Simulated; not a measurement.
# Calculations on SiH$_{4}$SO and related structures

### Relaxation

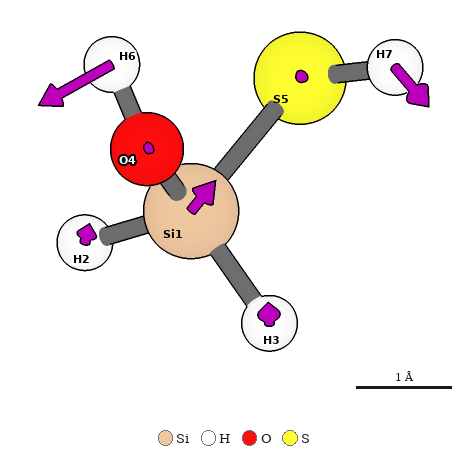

A relaxation of SiH4SO. The starting structure is drawn; purple arrows show the displacements, 10 times their true length. The two geometries are superimposed by the best rigid fit.

A ball-and-stick model, seen at a tilt.

It is one of the separated products of a reaction.

Method: RKS PBE0-D4/def2-TZVP.

The input:
```yaml
crystal:
  periodic: [false, false, false]
  atoms:
    - {symbol: Si, position_ang: [-0.947856, -0.406352, 0.362650]}
    - {symbol: H, position_ang: [-1.733092, -0.930899, -0.780061]}
    - {symbol: H, position_ang: [-1.525897, -0.800271, 1.663039]}
    - {symbol: O, position_ang: [-0.799066, 1.215304, 0.385858]}
    - {symbol: S, position_ang: [0.962914, -1.384843, 0.076418]}
    - {symbol: H, position_ang: [-0.249135, 1.606694, -0.304986]}
    - {symbol: H, position_ang: [1.502995, -0.910854, 1.213175]}
basis:
  gaussian: {orbitals: def2-TZVP}
hamiltonian: {xc: pbe0, dispersion: d4}
relax: {f_tol: 0.005, max_steps: 200}
```

Command:
```bash
dft run in.yaml --threads 4 --pin off --events-out ev --progress --plain --max-ram 9574MiB
```

### Atoms of which element are displaced furthest, and by how much?

Hydrogen: up to 0.093 Å, against 0.045 Å for silicon.

### What did the optimiser do to the structure, and how much energy did it gain?

The atom that moves furthest after the best rigid fit is H6 (0.093 Å). By element the largest moves are H 0.093 Å, Si 0.045 Å, S 0.012 Å, O 0.010 Å. Some distances before and after: Si1–S5 2.166 → 2.133 Å, Si1–O4 1.629 → 1.642 Å, O4–H6 0.966 → 0.959 Å. Among the angles between lasting bonds that change: H3–Si1–O4 106.8° → 104.6°. Over 7 geometry steps the energy falls by 1.81 kJ/mol. The largest force component goes from 0.7 to 0.0048 eV/Å. The run took 23 s on 4 threads of Intel Xeon @ 2.50GHz (shared host).

### Relaxation

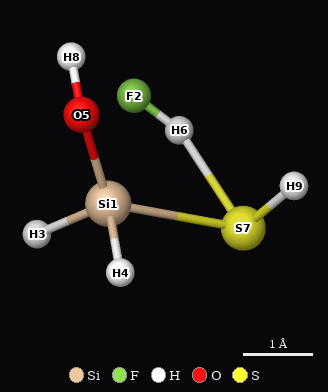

Starting structure of SiH5SOF (started from a transition state, displaced along its imaginary mode). The picture is a ball-and-stick view, seen at a tilt.

Theory: RKS PBE0-D4/def2-TZVP.

The input:
```yaml
crystal:
  periodic: [false, false, false]
  atoms:
    - {symbol: Si, position_ang: [-0.718797, -0.212716, 0.129750]}
    - {symbol: F, position_ang: [0.796441, 0.599047, -1.273976]}
    - {symbol: H, position_ang: [-1.417275, -0.618108, -1.116852]}
    - {symbol: H, position_ang: [-1.369526, -0.825969, 1.290329]}
    - {symbol: O, position_ang: [-0.867968, 1.382670, 0.569898]}
    - {symbol: H, position_ang: [1.174366, -0.077223, -0.959263]}
    - {symbol: S, position_ang: [1.190920, -1.475807, 0.141273]}
    - {symbol: H, position_ang: [-0.502594, 2.059818, 0.015192]}
    - {symbol: H, position_ang: [1.714533, -0.831812, 1.203649]}
basis:
  gaussian: {orbitals: def2-TZVP}
hamiltonian: {xc: pbe0, dispersion: d4}
relax: {f_tol: 0.005, max_steps: 200}
```

Run as
```bash
dft run in.yaml --threads 4 --pin off --events-out ev --progress --plain --max-ram 9574MiB
```

> Predict the outcome.

After 16 accepted moves (17 points after the start) the energy has fallen by 1.509 eV. The largest force component goes from 8.7 to 0.0041 eV/Å. The line search rejected the trial step at point 6 of the run, counted from 0. The largest move after the best rigid fit is that of F2, 0.89 Å. By element the largest moves are F 0.89 Å, H 0.59 Å, Si 0.37 Å, S 0.27 Å, O 0.25 Å. Among the contacts that change: Si1–F2 2.219 → 3.376 Å, Si1–H6 2.188 → 2.923 Å, H6–S7 1.780 → 2.183 Å, Si1–S7 2.290 → 2.166 Å. Bond angles that change, for instance: O5–Si1–S7 127.1° → 111.8°, H4–Si1–S7 97.8° → 110.0°, H4–Si1–O5 98.8° → 106.8°. Among other motions, groups turn about Si1–S7 by about 20°.

The structure at the end:

```xyz
9

Si   -0.9538   -0.4094    0.3430
F     1.3642    1.2648   -1.4520
H    -1.7316   -0.8985   -0.8204
H    -1.5466   -0.8336    1.6272
O    -0.7949    1.2100    0.4104
H     1.4599    0.3960   -1.0948
S     0.9532   -1.3928    0.0488
H    -0.2359    1.6158   -0.2648
H     1.4856   -0.9525    1.2026
```

After the run, drawn alike:

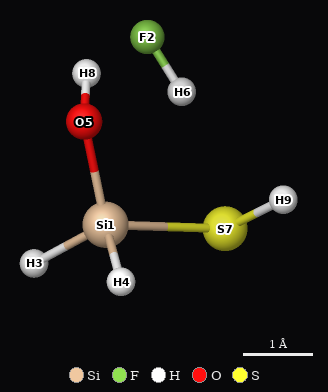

### Reaction

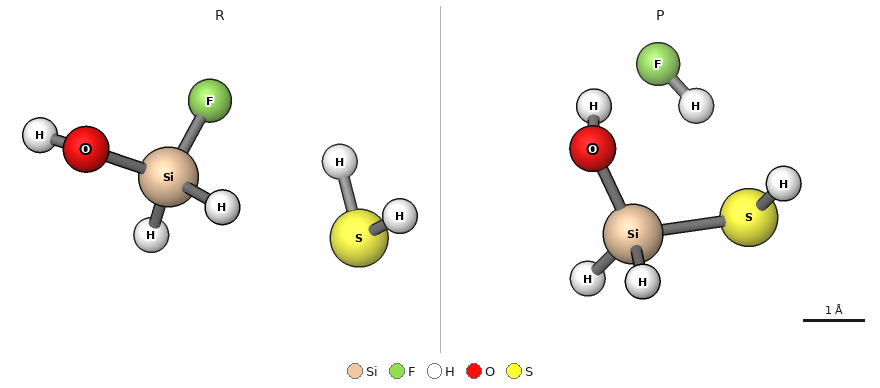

Reactant (R) and product (P) of one elementary step of SiH5SOF. Style: ball-and-stick. Shown at a tilt.

Stationary points at PBE0-D4/def2-TZVP, single-point energies with B2PLYP, PBE0-D4, BLYP-D4 (def2-TZVPP where no basis is named). The energies are electronic, without zero-point or thermal terms, and both ends are the minima reached downhill from the saddle, with any fragments still in contact.

Q: What is the transition state like, and how high is the barrier?

A: Counted by bonded pieces, R holds H₂S + SiH₃OF and P holds HF + SiH₄SO. From R over the saddle to P, bonds form: S–Si (3.66 → 2.40 → 2.17 Å), F–H (2.63 → 1.27 → 0.94 Å). Bonds break: F–Si (1.60 → 1.95 → 3.38 Å), H–S (1.34 → 1.51 → 2.18 Å). The saddle has one imaginary mode, 753i cm⁻¹. With B2PLYP the barrier is 1.93 eV from R and 1.25 eV from P, and P lies 0.67 eV above R.

| level | barrier from R (eV) | barrier from P (eV) | P less R (eV) |
| --- | --- | --- | --- |
| B2PLYP | 1.93 | 1.25 | 0.67 |
| PBE0-D4 | 1.65 | 1.18 | 0.48 |
| BLYP-D4 | 1.68 | 1.10 | 0.58 |

The saddle point in the same view, with dashed sticks for the bonds that form or break:

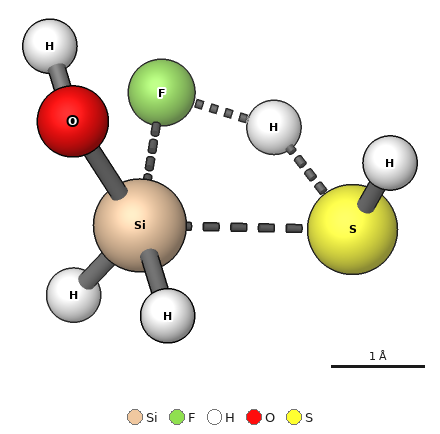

Limits of the set-up: the start holds two separate molecules, 2.6 Å apart at their closest, whose relative position is a soft coordinate.
